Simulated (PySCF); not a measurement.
# C6H13BOS: what the fields show

The calculation's input:

```
{"job": {"kind": "nmr", "xc": "PBE0", "basis": "pcSseg-1"}, "charge": 0, "multiplicity": 1}
B      1.110040    -3.103322     0.555412
S      0.164403    -1.426022     1.006853
C     -1.037011    -1.352761    -0.392710
C     -1.715664    -0.087706    -0.469304
C     -2.258464     0.980338    -0.522392
C     -2.926380     2.259048    -0.594079
C      1.414765    -0.250742     0.403531
O      0.916824     1.047174     0.507806
C      1.851333     2.022218     0.111772
H      1.422336    -2.985139    -0.586038
H      0.309825    -3.951009     0.759334
H      2.024237    -3.117262     1.309685
H     -0.480910    -1.568071    -1.306588
H     -1.739670    -2.164025    -0.194953
H     -2.688989     2.842491     0.294793
H     -2.595119     2.806281    -1.476111
H     -4.005464     2.117224    -0.648344
H      1.670814    -0.509330    -0.633997
H      2.300371    -0.400303     1.038088
H      2.148669     1.886623    -0.935044
H      2.747897     1.991033     0.741847
H      1.355745     2.982646     0.228020
```

Launched as:

```sh
OMP_NUM_THREADS=1 python probes_run.py task.json out
```

Geometry: GFN2-xTB.

Theory: PBE0/pcSseg-1, SCF density, gas phase, non-relativistic in PySCF.

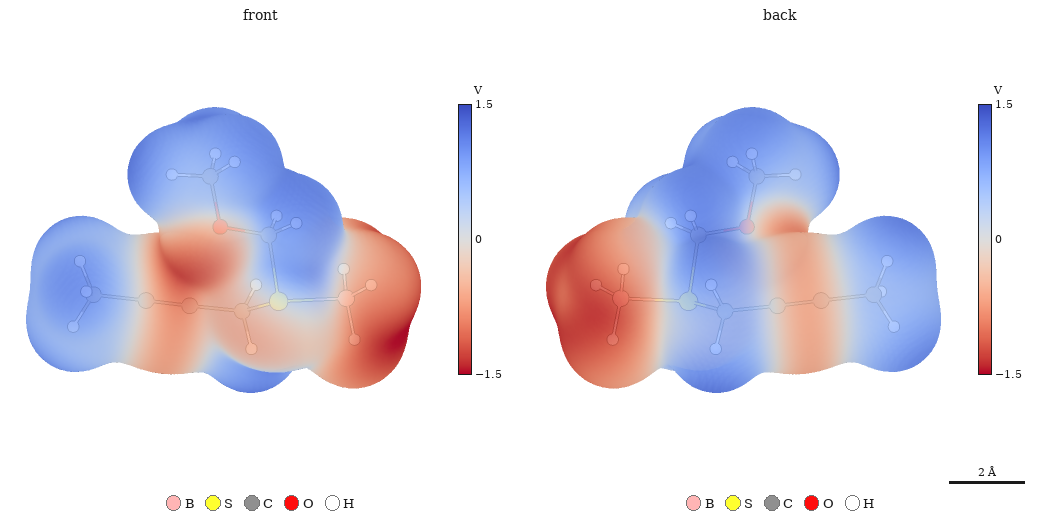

Figure 1. The electrostatic potential painted on the density surface at 0.002 e/bohr³, seen from the front and from behind; the colour scale runs from red (negative) to blue (positive).

Where is the surface potential most negative and most positive?

The most negative region (about −1.5 V) lies over H12, the most positive (about +1.1 V) over the C and H atoms.

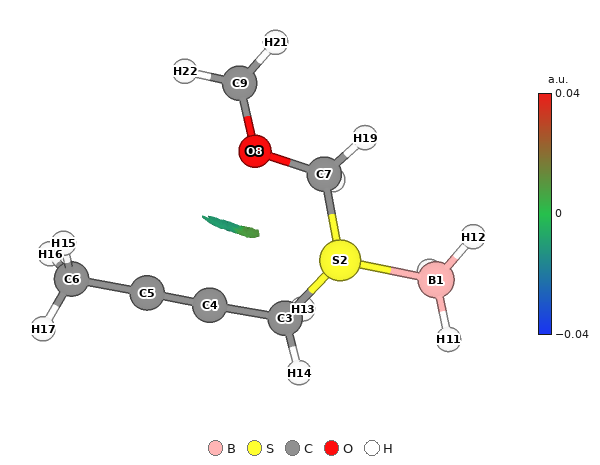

Figure 2. Non-covalent interaction (NCI) plot: the surface where the reduced density gradient is 0.4, for densities under 0.05 a.u., coloured by sign(λ₂)ρ; seen across its widest extent.

What holds or crowds the atoms apart from the covalent bonds?

Between C4 and C5 on one side and O8 on the other: a weak contact, attractive (blue-green) on one side and crowded (olive to red) on the other.

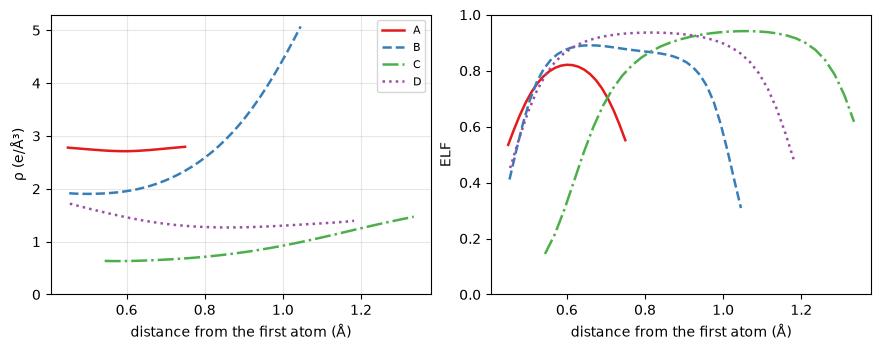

Figure 3. Electron density and electron localisation function along straight lines between neighbouring atoms. The curves leave out the atomic cores.

Which curve belongs to which contact (B–S, C–C, C–O and C–S)? The first atom named is at distance zero.

Curve A: C–C (1.20 Å): ρ is about 2.7 e/Å³ halfway; the ELF peaks at about 0.80 between the atoms (a multiple bond). Curve B: C–O (1.39 Å): the density is about 2.2 e/Å³ at the midpoint, with its minimum of 1.9 e/Å³ about 0.5 Å from C; the ELF peaks at about 0.90 between the atoms; a shared but strongly polarised pair. Curve C: B–S (1.98 Å): the density is about 0.91 e/Å³ at the midpoint, with its minimum of 0.63 e/Å³ about 0.6 Å from B; the ELF peaks at about 0.95 between the atoms (a shared electron pair). Curve D: C–S (1.82 Å): ρ at the midpoint is about 1.3 e/Å³; the ELF peaks at about 0.95 between the atoms (localised, covalent bonding).

Time and hardware: the PBE0/pcSseg-1 NMR shielding run behind this (22 atoms in its input) took 2.9 min of wall time on one thread of Intel Xeon at 2.5 GHz, with a peak memory of 1.1 GiB. The host was shared, so the time is rough.
